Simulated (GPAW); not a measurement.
**STM contrast on 2H-VSe2 monolayer**

Wanted: filled- and empty-state images of 2H-VSe2 monolayer, with its work function.

Program: GPAW 26.7.0. Level of theory: GPAW, PAW setups; layer in a repeated cell with vacuum, relaxation of atoms and in-plane cell, in the first sound run; inputs show where later runs differ. Results are calculated unless marked as measured.

## (1) The starting structure

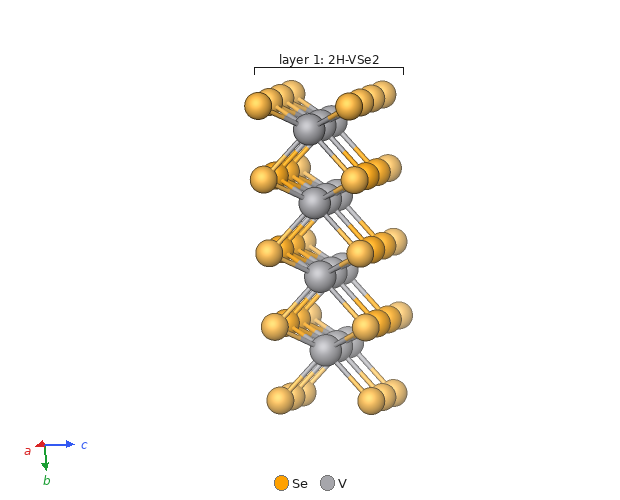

Start, viewed from the side, with the c axis across the page; selenium orange, vanadium grey. 2×3×1 cells are drawn. Some periodic images of atoms are drawn too.

The cell holds 3 atoms: 2 Se and 1 V. Cell: a = 3.330 Å, b = 3.330 Å, c = 19.492 Å, α = 90.0°, β = 90.0°, γ = 120.0°. Vacuum lies along c.

## (2) Relaxing the atoms

Forces are removed first; all later runs use this geometry.

run.py reads:

```python
import json
import numpy as np
from ase import Atoms
from ase.filters import FrechetCellFilter
from ase.optimize import BFGS
from gpaw import GPAW, PW

slab = Atoms(
    ['Se', 'V', 'Se'],
    positions=[
        [-0.00000, 1.92258, 8.00000],
        [0.00000, 0.00000, 9.74588],
        [-0.00000, 1.92258, 11.49177]],
    cell=[[3.33, 0.0, 0.0], [-1.665, 2.88386, 0.0], [0.0, 0.0, 19.4918]],
    pbc=[True, True, True],
    magmoms=[0.0, 1.0, 0.0])

slab.calc = GPAW(mode=PW(600), xc='PBE', kpts={'size': (12, 12, 1), 'gamma': True},
                 occupations={'name': 'fermi-dirac', 'width': 0.05}, nbands='160%',
                 convergence={'density': 1e-05}, maxiter=200,
                 symmetry={'tolerance': 1e-3}, txt='slab.txt')
result = {}
# The in-plane cell is free; stress needs a cell that repeats along all three vectors
path = []
opt = BFGS(FrechetCellFilter(slab, mask=[1, 1, 0, 0, 0, 1]), maxstep=0.2)
opt.attach(lambda: path.append((slab.get_potential_energy(), slab.positions.tolist(), slab.get_forces().tolist())))
result['relaxed'] = bool(opt.run(fmax=0.02, steps=45))
result['path'] = path
result['cell'] = slab.cell.tolist()
print('in-plane lattice', slab.cell.cellpar().round(4)[[0, 1, 5]])
energy = slab.get_potential_energy()
fermi = slab.calc.get_fermi_level()
v = slab.calc.get_electrostatic_potential().mean((0, 1)) - fermi
n = slab.calc.get_pseudo_density().mean((0, 1))
L = slab.cell[2, 2]
z = np.arange(len(v)) * L / len(v)
low, high = slab.positions[:, 2].min(), slab.positions[:, 2].max()
below, above = np.interp([low - 5.8, high + 5.8], z, v)
slopes = [np.interp(x, z, np.gradient(v, z)) for x in (low - 5.8, high + 5.8)]
eps = np.array([[slab.calc.get_eigenvalues(k, s) for k in range(len(slab.calc.get_ibz_k_points()))]
                for s in range(slab.calc.get_number_of_spins())]) - fermi
top, bottom = eps[eps < 0].max(), eps[eps > 0].min()
dipole = slab.get_dipole_moment()[2]
print(f'energy {energy:.4f} eV, Fermi level {fermi:.4f} eV, dipole {dipole:.5f} e A')
print(f'potential 5.8 A off the faces, from the Fermi level: lower {below:.4f} eV, upper {above:.4f} eV')
print(f'slope of the potential there: lower {slopes[0]:.5f}, upper {slopes[1]:.5f} eV/A')
print(f'nearest levels on the mesh: {top:.4f} and {bottom:.4f} eV')
print('magnetic moment', round(slab.get_magnetic_moment(), 3))
result.update(energy=energy, fermi=fermi, dipole=dipole, below=below, above=above, slopes=slopes, edges=[top, bottom],
              z=z.tolist(), v=v.tolist(), n=n.tolist(), positions=slab.positions.tolist(),
              forces=slab.get_forces(apply_constraint=False).tolist(), moments=slab.get_magnetic_moments().tolist())
json.dump(result, open('result.json', 'w'))
```

Started as:

```sh
$ OMP_NUM_THREADS=1 OPENBLAS_NUM_THREADS=1 python run.py
```

What it wrote:

```text
Step          Energy          fmax
BFGS:    0      -17.382553        1.612209
BFGS:    1      -17.454730        1.379292
BFGS:    2      -17.604653        0.419056
BFGS:    3      -17.616860        0.211635
BFGS:    4      -17.618685        0.203191
BFGS:    5      -17.625273        0.071714
BFGS:    6      -17.625868        0.025028
BFGS:    7      -17.625932        0.001728
in-plane lattice [  3.3436   3.3436 120.    ]
energy -17.6250 eV, Fermi level -1.5897 eV, dipole -0.00016 e A
potential 5.8 A off the faces, from the Fermi level: lower 5.4498 eV, upper 5.4512 eV
slope of the potential there: lower -0.00031, upper -0.00030 eV/A
nearest levels on the mesh: -0.1107 and 0.1418 eV
magnetic moment 0.992
```

Run time: 9.9 min. Hardware: 1 thread of Arm Neoverse V2, shared host; peak memory 0.44 GiB.

Numbers from this step:

* dipole along the normal: -1.62e-4 e·Å
* levels nearest the Fermi level on the mesh: -0.1107, 0.1418 eV from the Fermi level
* site moments: -0.05027, 0.9569, -0.05027 μB
* sum of the site moments: 0.8564 μB

The electrostatic potential energy of an electron (without an applied field's), less the Fermi level, planar mean by z:

```csv
z (Å),"electrostatic potential energy of an electron (without an applied field's), less the Fermi level, planar mean (eV)"
0,5.45
1,5.45
2,5.45
3,5.45
4,5.45
5,5.44
6,5.36
7,3.69
8,-17.5
9,-4.14
10,-10.6
11,-11.7
12,-1.89
13,5.07
14,5.43
15,5.45
16,5.45
17,5.45
18,5.45
19,5.45
```

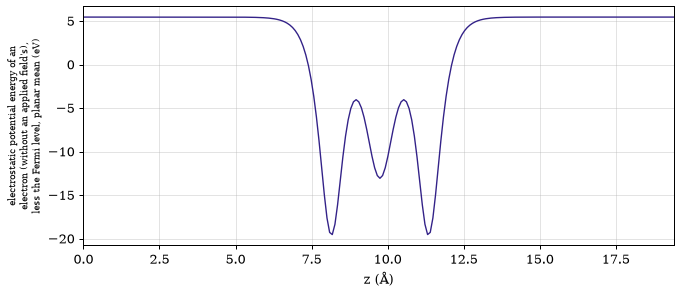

Electrostatic potential energy of an electron (without an applied field's), less the Fermi level, planar mean against z.

The pseudo valence density, planar mean oscillates, so the rows of the table below give means over windows of 1 Å about each position, cut where the curve ends. Its maxima inside the range that stand out by 2 % of the span (Å: e/Å³): 7.8: 0.362, 8.5: 0.439, 9.7: 1.55, 11.0: 0.439, 11.7: 0.362. Its minima: 8.2: 0.215, 8.9: 0.390, 10.6: 0.390, 11.3: 0.215.

Pseudo valence density, planar mean against z; means over each step:

| z (Å) | pseudo valence density, planar mean (e/Å³) |
| --- | --- |
| 4 | 1.8e-5 |
| 5 | 3.3e-4 |
| 6 | 0.00644 |
| 7 | 0.111 |
| 8 | 0.313 |
| 9 | 0.533 |
| 10 | 0.984 |
| 11 | 0.354 |
| 12 | 0.251 |
| 13 | 0.0278 |
| 14 | 0.00140 |
| 15 | 7.4e-5 |

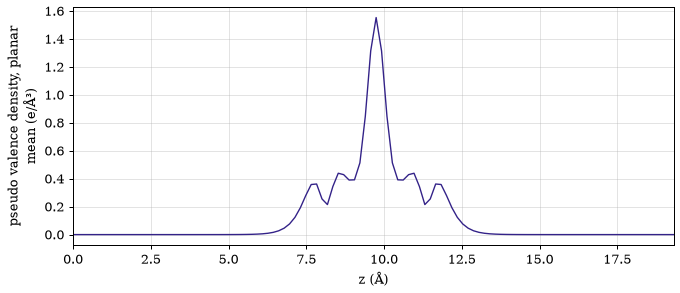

Pseudo valence density, planar mean, plotted against z.

Site moment by atom:

```
atom  site moment (μB)
 Se1            -0.050
  V2             0.957
 Se3            -0.050
```

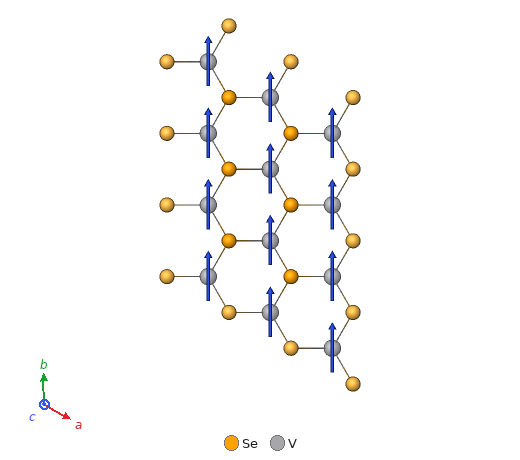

Site moment as arrows, the longest 0.957 μB. Up and down stand for the sign. Arrows give size and sign along the axis of quantisation, drawn up and down the page. 2×3×1 cells are drawn. Some periodic images of atoms are drawn too.

The relaxation lowered the energy of the cell by 0.243 eV (energies extrapolated to zero smearing; the optimiser's log prints free energies). The largest force left on a free atom is 0.0017 eV/Å.

## (3) The slab's potential

With the geometry fixed, the planar mean of the potential gives the vacuum level on each side.

This step: GPAW, PAW setups; slab in vacuum (GPAW 26.7.0).

The cell differs from the one that the last finished run ended in (c 19.492 → 19.203 Å).

run.py reads:

```python
import json
import numpy as np
from ase import Atoms
from ase.dft.stm import STM
from gpaw import GPAW, PW

slab = Atoms(
    ['Se', 'V', 'Se'],
    positions=[
        [-0.00000, 1.93042, 8.00000],
        [-0.00000, 0.00000, 9.60145],
        [-0.00000, 1.93042, 11.20290]],
    cell=[[3.34357, 0.0, 0.0], [-1.67179, 2.89561, 0.0], [0.0, 0.0, 19.2029]],
    pbc=[True, True, False],
    magmoms=[0.0, 1.0, 0.0])

slab.calc = GPAW(mode=PW(400), xc='PBE', kpts={'size': (12, 12, 1), 'gamma': True},
                 occupations={'name': 'fermi-dirac', 'width': 0.05}, nbands='160%',
                 convergence={'density': 1e-05}, maxiter=200,
                 poissonsolver={'dipolelayer': 'xy'},
                 symmetry={'tolerance': 1e-3}, txt='slab.txt')
result = {}
energy = slab.get_potential_energy()
fermi = slab.calc.get_fermi_level()
v = slab.calc.get_electrostatic_potential().mean((0, 1)) - fermi
n = slab.calc.get_pseudo_density().mean((0, 1))
L = slab.cell[2, 2]
z = np.arange(len(v)) * L / len(v)
low, high = slab.positions[:, 2].min(), slab.positions[:, 2].max()
below, above = np.interp([low - 5.8, high + 5.8], z, v)
slopes = [np.interp(x, z, np.gradient(v, z)) for x in (low - 5.8, high + 5.8)]
eps = np.array([[slab.calc.get_eigenvalues(k, s) for k in range(len(slab.calc.get_ibz_k_points()))]
                for s in range(slab.calc.get_number_of_spins())]) - fermi
top, bottom = eps[eps < 0].max(), eps[eps > 0].min()
dipole = slab.get_dipole_moment()[2]
print(f'energy {energy:.4f} eV, Fermi level {fermi:.4f} eV, dipole {dipole:.5f} e A')
print(f'potential 5.8 A off the faces, from the Fermi level: lower {below:.4f} eV, upper {above:.4f} eV')
print(f'slope of the potential there: lower {slopes[0]:.5f}, upper {slopes[1]:.5f} eV/A')
print(f'nearest levels on the mesh: {top:.4f} and {bottom:.4f} eV')
print('magnetic moment', round(slab.get_magnetic_moment(), 3))
result.update(energy=energy, fermi=fermi, dipole=dipole, below=below, above=above, slopes=slopes, edges=[top, bottom],
              z=z.tolist(), v=v.tolist(), n=n.tolist(), positions=slab.positions.tolist(),
              forces=slab.get_forces(apply_constraint=False).tolist(), moments=slab.get_magnetic_moments().tolist())

# Images need the states of the whole zone, up to time reversal
slab.calc = slab.calc.fixed_density(symmetry={'point_group': False}, txt='states.txt', nbands='250%',
                                    convergence={'bands': 'CBM+1.8'})
stm = STM(slab)
result['stm'] = []
for bias in [-2.0, -1.0, 1.5]:
    height = high + 3.0
    current = stm.get_averaged_current(bias, height)
    x, y, h = stm.scan(bias, current)
    i, f = divmod(height / L * stm.ldos.shape[2], 1)
    I = abs((1 - f) * stm.ldos[:, :, int(i)] + f * stm.ldos[:, :, int(i) + 1])
    print(f'bias {bias} V: mean current at 3.0 A {current:.4e}, corrugation {np.ptp(h):.4f} A')
    result['stm'].append(dict(bias=bias, current=current, h=(h - high).tolist(), I=I.tolist()))
json.dump(result, open('result.json', 'w'))
```

What it wrote:

```text
energy -17.5892 eV, Fermi level -1.5321 eV, dipole 0.00015 e A
potential 5.8 A off the faces, from the Fermi level: lower 5.4514 eV, upper 5.4514 eV
slope of the potential there: lower -0.00002, upper 0.00002 eV/A
nearest levels on the mesh: -0.1095 and 0.1411 eV
magnetic moment 0.991
bias -2.0 V: mean current at 3.0 A 2.4068e-04, corrugation 0.4457 A
bias -1.0 V: mean current at 3.0 A 9.6802e-05, corrugation 0.3853 A
bias 1.5 V: mean current at 3.0 A 9.4600e-05, corrugation 0.1825 A
```

Elapsed: 3.4 min, on 1 thread; peak memory 0.6 GiB.

Numbers from this step:

- dipole along the normal: 1.46e-4 e·Å
- levels nearest the Fermi level on the mesh: -0.1095, 0.1411 eV from the Fermi level
- upper work function: 5.451 eV
- lower work function: 5.451 eV
- site moments: -0.05016, 0.9556, -0.05016 μB
- corrugation -2: 0.4457 Å
- corrugation -1: 0.3853 Å
- corrugation 1.5: 0.1825 Å
- sum of the site moments: 0.8553 μB

Table of electrostatic potential energy of an electron (without an applied field's), less the Fermi level, planar mean by z:

```csv
z (Å),"electrostatic potential energy of an electron (without an applied field's), less the Fermi level, planar mean (eV)"
0,5.45
1,5.45
2,5.45
3,5.45
4,5.45
5,5.44
6,5.31
7,2.74
8,-19.6
9,-5.13
10,-8.10
11,-16.2
12,0.541
13,5.20
14,5.44
15,5.45
16,5.45
17,5.45
18,5.45
19,5.45
```

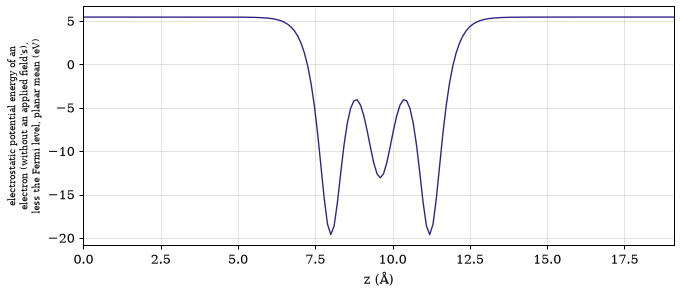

Electrostatic potential energy of an electron (without an applied field's), less the Fermi level, planar mean, plotted against z.

The pseudo valence density, planar mean oscillates, so the rows of the table below give means over windows of 1 Å about each position, cut where the curve ends. Its maxima inside the range that stand out by 2 % of the span (Å: e/Å³): 7.7: 0.364, 8.5: 0.433, 9.6: 1.55, 10.7: 0.433, 11.5: 0.364. Its minima: 7.9: 0.234, 8.7: 0.388, 10.5: 0.388, 11.3: 0.234.

Pseudo valence density, planar mean against z; means over each step:

| z (Å) | pseudo valence density, planar mean (e/Å³) |
| --- | --- |
| 4 | 2.7e-5 |
| 5 | 5.1e-4 |
| 6 | 0.0103 |
| 7 | 0.153 |
| 8 | 0.328 |
| 9 | 0.658 |
| 10 | 0.855 |
| 11 | 0.342 |
| 12 | 0.215 |
| 13 | 0.0189 |
| 14 | 9.3e-4 |
| 15 | 4.8e-5 |

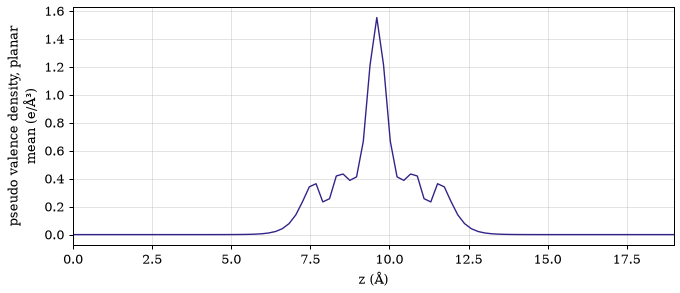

Pseudo valence density, planar mean against z.

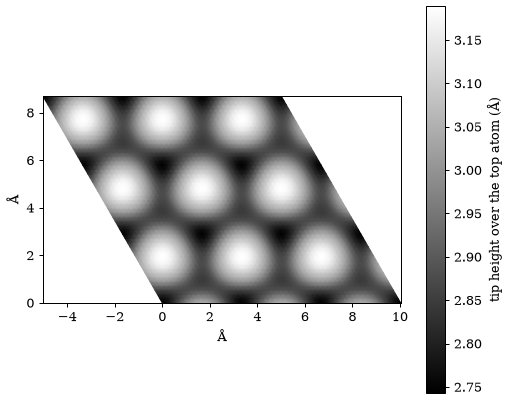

Tip height over the top atom over a1 and a2. Sample bias -2 V, constant current at the mean current 3.0 Å over the top atom. The cell is repeated, with its origin at the lower left corner.

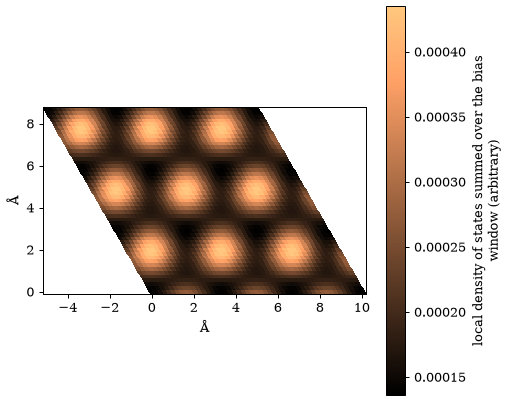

Local density of states summed over the bias window over a1 and a2. Sample bias -2 V, constant height 3.0 Å over the top atom. The cell is repeated, with its origin at the lower left corner.

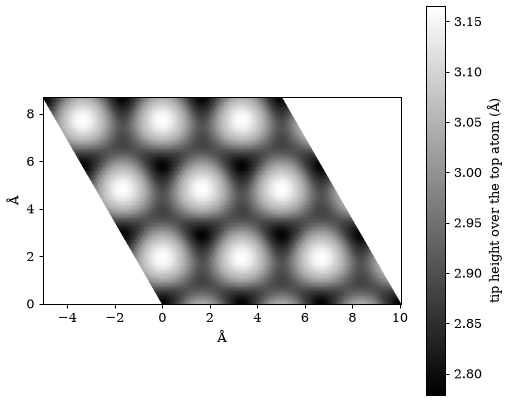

Tip height over the top atom over a1 and a2. Sample bias -1 V, constant current at the mean current 3.0 Å over the top atom. The cell is repeated, with its origin at the lower left corner.

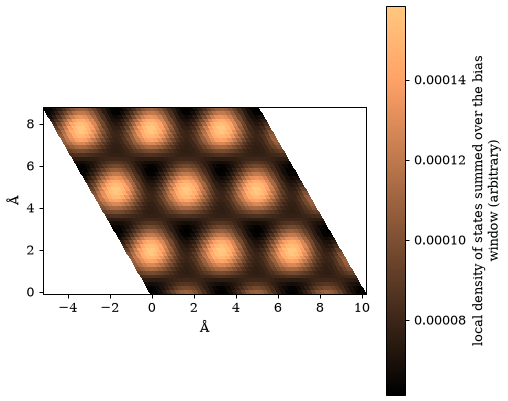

Local density of states summed over the bias window over a1 and a2. Sample bias -1 V, constant height 3.0 Å over the top atom. The cell is repeated, with its origin at the lower left corner.

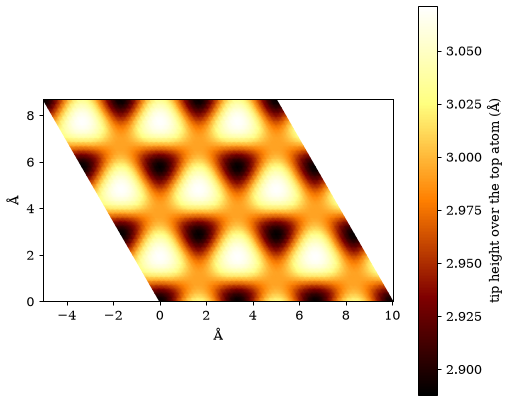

Tip height over the top atom over a1 and a2. Sample bias 1.5 V, constant current at the mean current 3.0 Å over the top atom. The cell is repeated, with its origin at the lower left corner.

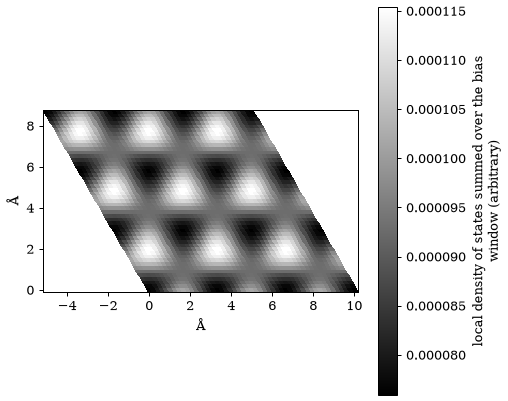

Local density of states summed over the bias window over a1 and a2. Sample bias 1.5 V, constant height 3.0 Å over the top atom. The cell is repeated, with its origin at the lower left corner.

The potential is flat to 2.0e-5 eV/Å where it is read, so the vacuum is wide enough.

## (4) Summary of results

```
work function, both faces : 5.45 eV
dipole along the normal   : 1.5e-4 e Å, near the numerical noise
corrugation at -2 V       : 0.446 Å
corrugation at -1 V       : 0.385 Å
corrugation at 1.5 V      : 0.183 Å
```

**Reading.** The corrugation at constant current is largest at -2 V, where the tip height varies by 0.45 Å over the cell. Negative sample bias images filled states, positive bias empty ones. The images are of Tersoff-Hamann type: an s-wave tip, no tip-sample forces, heights closer than in a microscope. One magnetic start was tried; another order may lie lower. The layer's cell and atoms come from the relaxation; spin-orbit coupling and temperature are left out.

[Logs are printed without paths, hosts, clocks, repeated set-up lines and the standing remarks that a program may print on its own settings, such as how far it seeks lower states.]

[Hosts, paths, dates, database ids (printed as entryN), source tags and the programs' standing remarks are cut or masked in the printed files.]
